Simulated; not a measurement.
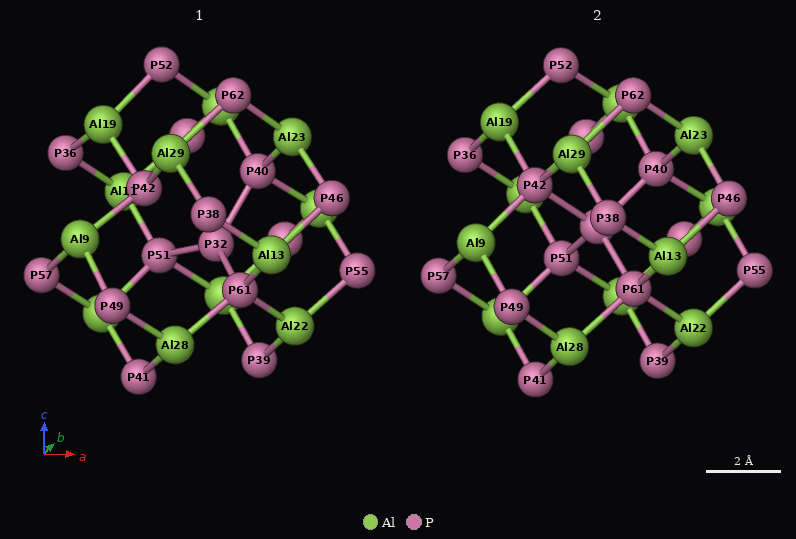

Two geometries of a defect cell of composition Al31P33 (cell charge −2), drawn at one scale. One is the start of a relaxation, the other its converged end. The picture is a ball-and-stick view of the atoms within 5.0 Å of the atom that moves most (axes of the cell of the calculation (origin shifted)), seen slightly off an axis.

Theory: DFT, PBEsol, PAW, plane waves. Set-up: plane-wave cutoff 420 eV; k-point mesh 1 × 1 × 1; mesh shifted by (0.25, 0.25, 0.25); no spin polarisation; atoms relaxed in a fixed cell; force threshold 0.03 eV/Å; at most 80 steps.

Q: Which of the two is the end point?

A: Structure 1 is the relaxed one. The largest move is that of a P atom, 0.79 Å along [2 2 −3]. By element the largest moves are P 0.79 Å, Al 0.17 Å. The cell stays as it was. Near-neighbour distances that change, for instance: P–P 2.438 → 2.956 Å, Al–P 2.391 → 2.292 Å, Al–P 2.308 → 2.398 Å, Al–P 2.438 → 2.367 Å. Bond angles that change, for instance: Al–P–P 109.1° → 84.2°, Al–P–P 108.2° → 84.2°, P–P–P 111.1° → 134.7°. After 7 geometry steps the energy has fallen by 0.863 eV per cell of the calculation. Largest force component: 0.78 eV/Å at the start, 0.011 eV/Å at the end. The run took 68 s on 7 threads of Arm Neoverse-V2, peak memory 1.8 GiB.

Limits of the set-up: the cell is charged, on a uniform background, and energies carry no finite-size correction.
